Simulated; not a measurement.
# C₄H₇NOS: a torsion, relaxed point by point, part 3 of 3

Wanted for C₄H₇NOS: a torsion, relaxed point by point.

Gaussian bases. The steps go on from the part before.

## 15. Turn 100°, wB97M-V/def2-TZVPP

File input.yaml:

```yaml
crystal:
  periodic: [false, false, false]
  atoms:
    - { symbol: C, position_ang: [2.06693679, -1.80495483, 0.05898326] }
    - { symbol: C, position_ang: [1.05615599, -0.71358955, 0.04154611] }
    - { symbol: C, position_ang: [-0.30223276, -0.81071468, 0.01102305] }
    - { symbol: "N", position_ang: [-0.99107827, 0.36533372, -0.04071041] }
    - { symbol: C, position_ang: [-0.1789348, 1.3755323, -0.05191477] }
    - { symbol: S, position_ang: [1.47805757, 0.95065482, -0.00107291] }
    - { symbol: O, position_ang: [-3.80043521, -0.32535553, 0.05556879] }
    - { symbol: H, position_ang: [2.90384355, -1.57481599, 0.72075437] }
    - { symbol: H, position_ang: [1.60604243, -2.73282449, 0.39999601] }
    - { symbol: H, position_ang: [2.47878978, -1.98077376, -0.93868306] }
    - { symbol: H, position_ang: [-0.85347603, -1.74221608, 0.03420511] }
    - { symbol: H, position_ang: [-0.49694735, 2.40875713, -0.0835363] }
    - { symbol: H, position_ang: [-4.10670997, -0.24574153, -0.84941228] }
    - { symbol: H, position_ang: [-2.90030285, 0.04385476, 0.0465833] }
basis:
  gaussian: { orbitals: def2-TZVPP }
hamiltonian:
  xc: { name: wB97M-V }
```

The run is started by

```sh
$ dft run input.yaml --threads 8 --pin off --max-ram 22528MiB --backend cpu --events-out ev --progress --plain --runs-dir out
```

What it wrote, cut to the lines that bear on the results:

```text
Warning: RAYON_NUM_THREADS=8 ignored (pool sized by the plan → 8); use --threads N
[...]
Functional definition: wB97M-V
[...]
  gx(w, u) = 1 - cx + cx01*u + cx10*w
  gss(w, u) = css00 + css04*u^4 + css10*w + css20*w^2 + css43*w^4*u^3
  gos(w, u) = cos00 + cos10*w + (cos20 + cos21*u)*w^2 + (cos60 + cos61*u)*w^6
[...]
      + integral(e_c_pw_mod_opposite_spin*gos(b97_w_opposite, b97_u_opposite)) + vv10(b, c)
1730 factors; their error is unknown
401 factors; integrals over basis functions are off by at most 1.2e-5 eV
[...]
mean field -18634.43821092 eV, -684.8029733753 hartree, gradient 8.5e-5 eV, S^2 0.000000; 0 other end points of the search recorded, 0 dependent functions left out
reference -18634.43826443 eV, -684.8029753418 hartree; 31, 31 occupied and 295, 295 virtual orbitals, 1730 factors
Total energy: -18634.43826443 eV, -684.8029753418 hartree
```

Wall time 12 s (8 threads of Intel Xeon at 2.50GHz (Skylake/Cascade Lake), shared host); peak memory 1.1 GiB.

## 16. Turn 0°, PBE-D4/def2-TZVPP

File input.yaml:

```yaml
crystal:
  periodic: [false, false, false]
  atoms:
    - { symbol: C, position_ang: [2.0647737, -1.8041185, 0.06585826] }
    - { symbol: C, position_ang: [1.05708482, -0.71184459, 0.02126971] }
    - { symbol: C, position_ang: [-0.301072, -0.80888543, -0.00119502] }
    - { symbol: "N", position_ang: [-0.9906196, 0.3676665, -0.04047328] }
    - { symbol: C, position_ang: [-0.17891095, 1.3777349, -0.04711305] }
    - { symbol: S, position_ang: [1.47921483, 0.95341382, -0.00794807] }
    - { symbol: O, position_ang: [-3.79973306, -0.32638432, 0.05643936] }
    - { symbol: H, position_ang: [2.72130371, -1.78598451, -0.8073833] }
    - { symbol: H, position_ang: [2.69475269, -1.7378858, 0.95609108] }
    - { symbol: H, position_ang: [1.55598975, -2.76878779, 0.08479244] }
    - { symbol: H, position_ang: [-0.8513206, -1.74111707, 0.01423885] }
    - { symbol: H, position_ang: [-0.49686985, 2.41119267, -0.07279988] }
    - { symbol: H, position_ang: [-4.10439681, -0.24780866, -0.8491831] }
    - { symbol: H, position_ang: [-2.90010823, 0.04401776, 0.04879145] }
basis:
  gaussian: { orbitals: def2-TZVPP }
hamiltonian:
  xc: pbe
  dispersion: d4
```

The run is started by

```sh
$ dft run input.yaml --threads 8 --pin off --max-ram 22528MiB --backend cpu --events-out ev --progress --plain --runs-dir out
```

What it wrote, cut to the lines that bear on the results:

```text
Warning: RAYON_NUM_THREADS=8 ignored (pool sized by the plan → 8); use --threads N
[...]
Functional definition: PBE
[...]
1723 factors; their error is unknown
[...]
mean field -18624.09748604 eV, -684.4229587451 hartree, gradient 7.4e-5 eV, S^2 0.000000; 0 other end points of the search recorded, 0 dependent functions left out
reference -18624.09753277 eV, -684.4229604627 hartree; 31, 31 occupied and 295, 295 virtual orbitals, 1723 factors
Total energy: -18624.43572357 eV, -684.4353887453 hartree
```

It took 3.6 s on 8 threads of Intel Xeon at 2.50GHz (Skylake/Cascade Lake), shared host; peak memory 0.52 GiB.

## 17. Turn 20°, PBE-D4/def2-TZVPP

File input.yaml:

```yaml
crystal:
  periodic: [false, false, false]
  atoms:
    - { symbol: C, position_ang: [2.06481027, -1.80493653, 0.06412011] }
    - { symbol: C, position_ang: [1.05585734, -0.71383466, -0.00130487] }
    - { symbol: C, position_ang: [-0.30283566, -0.80980351, -0.01526528] }
    - { symbol: "N", position_ang: [-0.99151271, 0.36734144, -0.03702876] }
    - { symbol: C, position_ang: [-0.17897661, 1.377231, -0.03677747] }
    - { symbol: S, position_ang: [1.47832042, 0.95085623, -0.01166792] }
    - { symbol: O, position_ang: [-3.80033709, -0.3264246, 0.05622406] }
    - { symbol: H, position_ang: [2.9148143, -1.61436496, -0.59370895] }
    - { symbol: H, position_ang: [2.45640099, -1.92343253, 1.0781787] }
    - { symbol: H, position_ang: [1.6084531, -2.7504534, -0.23147379] }
    - { symbol: H, position_ang: [-0.85419087, -1.74151764, -0.01049586] }
    - { symbol: H, position_ang: [-0.4965808, 2.41094428, -0.05277483] }
    - { symbol: H, position_ang: [-4.10301704, -0.24653763, -0.84994609] }
    - { symbol: H, position_ang: [-2.90064095, 0.04388805, 0.05109235] }
basis:
  gaussian: { orbitals: def2-TZVPP }
hamiltonian:
  xc: pbe
  dispersion: d4
```

The run is started by

```sh
$ dft run input.yaml --threads 8 --pin off --max-ram 22528MiB --backend cpu --events-out ev --progress --plain --runs-dir out
```

What it wrote, cut to the lines that bear on the results:

```text
Warning: RAYON_NUM_THREADS=8 ignored (pool sized by the plan → 8); use --threads N
[...]
[... 1 set-up line as earlier in the session ...]
[...]
1723 factors; their error is unknown
[...]
mean field -18624.09036173 eV, -684.4226969318 hartree, gradient 7.3e-5 eV, S^2 0.000000; 0 other end points of the search recorded, 0 dependent functions left out
reference -18624.09040843 eV, -684.4226986479 hartree; 31, 31 occupied and 295, 295 virtual orbitals, 1723 factors
Total energy: -18624.42859524 eV, -684.4351267840 hartree
```

Wall time 4.3 s (8 threads of Intel Xeon at 2.50GHz (Skylake/Cascade Lake), shared host); peak memory 0.52 GiB.

## 18. Turn 40°, PBE-D4/def2-TZVPP

File input.yaml:

```yaml
crystal:
  periodic: [false, false, false]
  atoms:
    - { symbol: C, position_ang: [2.06609975, -1.80606149, 0.0625423] }
    - { symbol: C, position_ang: [1.0532839, -0.71600908, -0.00478517] }
    - { symbol: C, position_ang: [-0.30618243, -0.81070951, -0.0177917] }
    - { symbol: "N", position_ang: [-0.99209821, 0.36727134, -0.03690489] }
    - { symbol: C, position_ang: [-0.17841725, 1.3773225, -0.03470738] }
    - { symbol: S, position_ang: [1.47647838, 0.94694539, -0.01192323] }
    - { symbol: O, position_ang: [-3.80040074, -0.32635467, 0.05608969] }
    - { symbol: H, position_ang: [3.04086146, -1.47632429, -0.29863623] }
    - { symbol: H, position_ang: [2.19998887, -2.15335439, 1.09066143] }
    - { symbol: H, position_ang: [1.74988757, -2.65896458, -0.54000865] }
    - { symbol: H, position_ang: [-0.86037602, -1.74081214, -0.01490145] }
    - { symbol: H, position_ang: [-0.49519163, 2.41124164, -0.04830569] }
    - { symbol: H, position_ang: [-4.10293773, -0.24587695, -0.85007415] }
    - { symbol: H, position_ang: [-2.90095706, 0.04476307, 0.05146222] }
basis:
  gaussian: { orbitals: def2-TZVPP }
hamiltonian:
  xc: pbe
  dispersion: d4
```

The run is started by

```sh
$ dft run input.yaml --threads 8 --pin off --max-ram 22528MiB --backend cpu --events-out ev --progress --plain --runs-dir out
```

What it wrote, cut to the lines that bear on the results:

```text
Warning: RAYON_NUM_THREADS=8 ignored (pool sized by the plan → 8); use --threads N
[...]
[... 1 set-up line as earlier in the session ...]
[...]
1723 factors; their error is unknown
[...]
mean field -18624.07377878 eV, -684.4220875195 hartree, gradient 6.8e-5 eV, S^2 0.000000; 0 other end points of the search recorded, 0 dependent functions left out
reference -18624.07382557 eV, -684.4220892391 hartree; 31, 31 occupied and 295, 295 virtual orbitals, 1723 factors
Total energy: -18624.41195401 eV, -684.4345152302 hartree
```

It took 4.2 s on 8 threads of Intel Xeon at 2.50GHz (Skylake/Cascade Lake), shared host; peak memory 0.52 GiB.

## 19. Turn 60°, PBE-D4/def2-TZVPP

File input.yaml:

```yaml
crystal:
  periodic: [false, false, false]
  atoms:
    - { symbol: C, position_ang: [2.06795926, -1.80699608, 0.06137832] }
    - { symbol: C, position_ang: [1.05182507, -0.71686767, 0.01749889] }
    - { symbol: C, position_ang: [-0.30809633, -0.81088951, -0.00391511] }
    - { symbol: "N", position_ang: [-0.99262161, 0.36692166, -0.03871177] }
    - { symbol: C, position_ang: [-0.17802421, 1.37695717, -0.04361435] }
    - { symbol: S, position_ang: [1.47516837, 0.94486135, -0.0071176] }
    - { symbol: O, position_ang: [-3.80021077, -0.32594838, 0.05585995] }
    - { symbol: H, position_ang: [3.08354203, -1.41100569, 0.0580861] }
    - { symbol: H, position_ang: [1.95068958, -2.4118568, 0.96331449] }
    - { symbol: H, position_ang: [1.96649668, -2.46939944, -0.80115656] }
    - { symbol: H, position_ang: [-0.86393995, -1.73996536, 0.00898717] }
    - { symbol: H, position_ang: [-0.49448743, 2.41074437, -0.06643255] }
    - { symbol: H, position_ang: [-4.10498315, -0.24527022, -0.84953066] }
    - { symbol: H, position_ang: [-2.90081627, 0.04532829, 0.04901078] }
basis:
  gaussian: { orbitals: def2-TZVPP }
hamiltonian:
  xc: pbe
  dispersion: d4
```

The run is started by

```sh
$ dft run input.yaml --threads 8 --pin off --max-ram 22528MiB --backend cpu --events-out ev --progress --plain --runs-dir out
```

What it wrote, cut to the lines that bear on the results:

```text
Warning: RAYON_NUM_THREADS=8 ignored (pool sized by the plan → 8); use --threads N
[...]
[... 1 set-up line as earlier in the session ...]
[...]
1723 factors; their error is unknown
[...]
mean field -18624.06370864 eV, -684.4217174488 hartree, gradient 6.6e-5 eV, S^2 0.000000; 0 other end points of the search recorded, 0 dependent functions left out
reference -18624.06375539 eV, -684.4217191666 hartree; 31, 31 occupied and 295, 295 virtual orbitals, 1723 factors
Total energy: -18624.40179701 eV, -684.4341419672 hartree
```

Wall time 4.2 s (8 threads of Intel Xeon at 2.50GHz (Skylake/Cascade Lake), shared host); peak memory 0.52 GiB.

## 20. Turn 80°, PBE-D4/def2-TZVPP

File input.yaml:

```yaml
crystal:
  periodic: [false, false, false]
  atoms:
    - { symbol: C, position_ang: [2.067483, -1.80640994, 0.06030152] }
    - { symbol: C, position_ang: [1.05314493, -0.7156371, 0.04306039] }
    - { symbol: C, position_ang: [-0.30606085, -0.81102718, 0.01217131] }
    - { symbol: "N", position_ang: [-0.99169885, 0.36597201, -0.04120909] }
    - { symbol: C, position_ang: [-0.1778999, 1.37590089, -0.05361894] }
    - { symbol: S, position_ang: [1.47652044, 0.94662602, -0.00188633] }
    - { symbol: O, position_ang: [-3.80008083, -0.32546139, 0.05570268] }
    - { symbol: H, position_ang: [3.03497483, -1.45397759, 0.41932606] }
    - { symbol: H, position_ang: [1.74068799, -2.62215086, 0.70717569] }
    - { symbol: H, position_ang: [2.22127633, -2.21456195, -0.94231954] }
    - { symbol: H, position_ang: [-0.86051583, -1.74066542, 0.03634962] }
    - { symbol: H, position_ang: [-0.49462329, 2.40939092, -0.0866811] }
    - { symbol: H, position_ang: [-4.10673607, -0.24575172, -0.84913984] }
    - { symbol: H, position_ang: [-2.9004321, 0.04507903, 0.04652562] }
basis:
  gaussian: { orbitals: def2-TZVPP }
hamiltonian:
  xc: pbe
  dispersion: d4
```

The run is started by

```sh
$ dft run input.yaml --threads 8 --pin off --max-ram 22528MiB --backend cpu --events-out ev --progress --plain --runs-dir out
```

What it wrote, cut to the lines that bear on the results:

```text
Warning: RAYON_NUM_THREADS=8 ignored (pool sized by the plan → 8); use --threads N
[...]
[... 1 set-up line as earlier in the session ...]
[...]
1723 factors; their error is unknown
[...]
mean field -18624.07250461 eV, -684.4220406946 hartree, gradient 6.8e-5 eV, S^2 0.000000; 0 other end points of the search recorded, 0 dependent functions left out
reference -18624.07255140 eV, -684.4220424143 hartree; 31, 31 occupied and 295, 295 virtual orbitals, 1723 factors
Total energy: -18624.41065655 eV, -684.4344675492 hartree
```

Run time: 4.1 s. Hardware: 8 threads of Intel Xeon at 2.50GHz (Skylake/Cascade Lake), shared host; peak memory 0.52 GiB.

## 21. Turn 100°, PBE-D4/def2-TZVPP

File input.yaml:

```yaml
crystal:
  periodic: [false, false, false]
  atoms:
    - { symbol: C, position_ang: [2.06693679, -1.80495483, 0.05898326] }
    - { symbol: C, position_ang: [1.05615599, -0.71358955, 0.04154611] }
    - { symbol: C, position_ang: [-0.30223276, -0.81071468, 0.01102305] }
    - { symbol: "N", position_ang: [-0.99107827, 0.36533372, -0.04071041] }
    - { symbol: C, position_ang: [-0.1789348, 1.3755323, -0.05191477] }
    - { symbol: S, position_ang: [1.47805757, 0.95065482, -0.00107291] }
    - { symbol: O, position_ang: [-3.80043521, -0.32535553, 0.05556879] }
    - { symbol: H, position_ang: [2.90384355, -1.57481599, 0.72075437] }
    - { symbol: H, position_ang: [1.60604243, -2.73282449, 0.39999601] }
    - { symbol: H, position_ang: [2.47878978, -1.98077376, -0.93868306] }
    - { symbol: H, position_ang: [-0.85347603, -1.74221608, 0.03420511] }
    - { symbol: H, position_ang: [-0.49694735, 2.40875713, -0.0835363] }
    - { symbol: H, position_ang: [-4.10670997, -0.24574153, -0.84941228] }
    - { symbol: H, position_ang: [-2.90030285, 0.04385476, 0.0465833] }
basis:
  gaussian: { orbitals: def2-TZVPP }
hamiltonian:
  xc: pbe
  dispersion: d4
```

The run is started by

```sh
$ dft run input.yaml --threads 8 --pin off --max-ram 22528MiB --backend cpu --events-out ev --progress --plain --runs-dir out
```

What it wrote, cut to the lines that bear on the results:

```text
Warning: RAYON_NUM_THREADS=8 ignored (pool sized by the plan → 8); use --threads N
[...]
[... 1 set-up line as earlier in the session ...]
[...]
1723 factors; their error is unknown
[...]
mean field -18624.08928048 eV, -684.4226571965 hartree, gradient 7.3e-5 eV, S^2 0.000000; 0 other end points of the search recorded, 0 dependent functions left out
reference -18624.08932721 eV, -684.4226589137 hartree; 31, 31 occupied and 295, 295 virtual orbitals, 1723 factors
Total energy: -18624.42748628 eV, -684.4350860306 hartree
```

It took 4.4 s on 8 threads of Intel Xeon at 2.50GHz (Skylake/Cascade Lake), shared host; peak memory 0.52 GiB.

## 22. Geometries side by side

```tsv
level	C1–C2 (Å)	C2–C3 (Å)	C2–S6 (Å)	rotational constants (MHz)	dipole (D)	CPU time
PBE0-D4/def2-TZVP	1.4868	1.3619	1.7182	3780.4, 1184.2, 909.41	4.32	16 min
```

Constants are for the commonest isotopes at the equilibrium geometry; times are CPU times of the relaxations.

## 23. All points

Energy above each level's lowest point, in kJ/mol:

```tsv
turn (°)	PBE0-D4/def2-TZVP	wB97M-V/def2-TZVPP	PBE-D4/def2-TZVPP
0	0.00	0.00	0.00
20	0.74	0.72	0.69
40	2.46	2.41	2.29
60	3.50	3.44	3.27
80	2.58	2.54	2.42
100	0.85	0.83	0.79
```

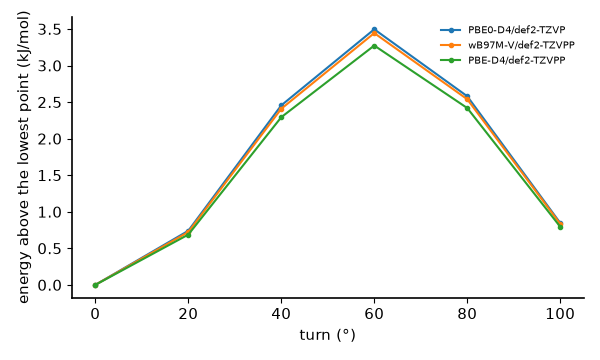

The curves; lines join the points.

## 24. Outcome

The summary covers parts 1 to 3.

```
                                     quantity        value
                   C1–C2 at PBE0-D4/def2-TZVP      1.487 Å
                   C2–C3 at PBE0-D4/def2-TZVP      1.362 Å
                   C2–S6 at PBE0-D4/def2-TZVP      1.718 Å
 highest less lowest point, PBE0-D4/def2-TZVP  3.50 kJ/mol
highest less lowest point, wB97M-V/def2-TZVPP  3.44 kJ/mol
 highest less lowest point, PBE-D4/def2-TZVPP  3.27 kJ/mol
```

What this shows: The highest point of the scan lies 3.3 to 3.5 kJ/mol above the lowest, by level. These are electronic energies on the points scanned, without zero-point energy.
